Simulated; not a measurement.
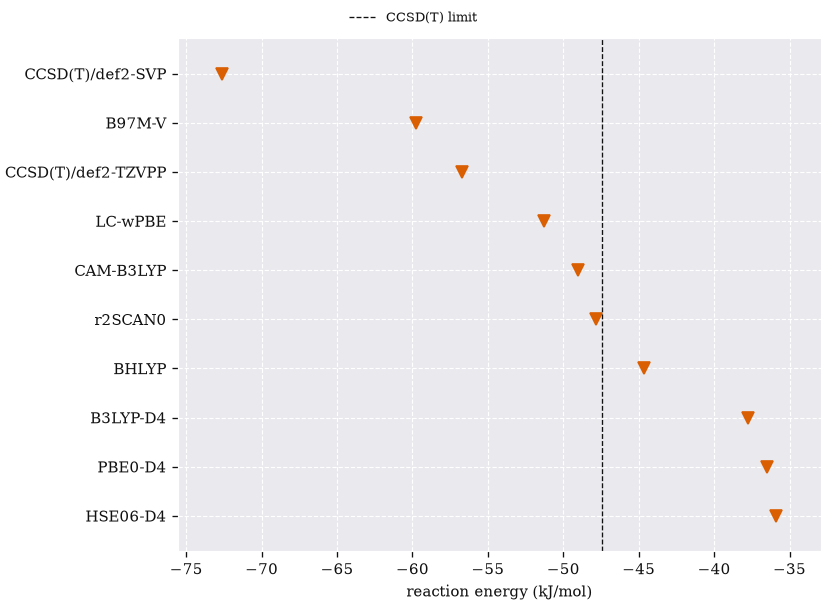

Electronic reaction energy of CH₆GaOSb ([CH3][Sb]([OH])[GaH2]) + SiH₄O₄ (O[Si](O)(O)O) → GaSiH₅O₄ (O[Si](O)(O)[O][GaH2]) + CH₅OSb ([CH3][SbH][OH]) (SMILES in brackets) at several levels (functionals in def2-TZVPP unless a basis is named), isolated molecules at PBE0-D4 triple-zeta geometries, minima by their frequencies, no zero-point or thermal terms. The line is frozen-core CCSD(T) at the basis limit (MP2 extrapolated from triple and quadruple zeta, plus CCSD(T) less MP2 in a smaller set). No dispersion term is added to LC-wPBE, CAM-B3LYP, r2SCAN0 and BHLYP. The distance of CCSD(T)/def2-SVP and CCSD(T)/def2-TZVPP to the limit includes basis error. Core potentials past Kr. The limit lies 9.3 kJ/mol from CCSD(T)/def2-TZVPP, so the line itself is uncertain by a part of that.

What do zero-point energy and temperature add?

Answer. Zero-point change −3.3 kJ/mol; at 298.15 K and 1 bar the CCSD(T) limit plus thermal terms gives an enthalpy of reaction of −54.2 and a free energy of −47.2 kJ/mol (harmonic PBE0-D4 modes, ideal gas).

Give the values.

Answer.
```csv
level,kJ/mol,less CCSD(T) limit
CCSD(T)/def2-SVP,−72.6,−25.2
B97M-V,−59.8,−12.3
CCSD(T)/def2-TZVPP,−56.7,−9.3
LC-wPBE,−51.3,−3.9
CAM-B3LYP,−49.0,−1.6
r2SCAN0,−47.8,−0.4
BHLYP,−44.6,2.8
B3LYP-D4,−37.8,9.7
PBE0-D4,−36.5,10.9
HSE06-D4,−35.9,11.6
CCSD(T) limit,−47.4,0.0
```

Caveats: no scalar relativity up to krypton; outer-core shells are correlated without core-valence functions, which makes the correlated values less sure; spin-orbit coupling is left out, and with Sb it can shift these values; one conformer of each flexible molecule.
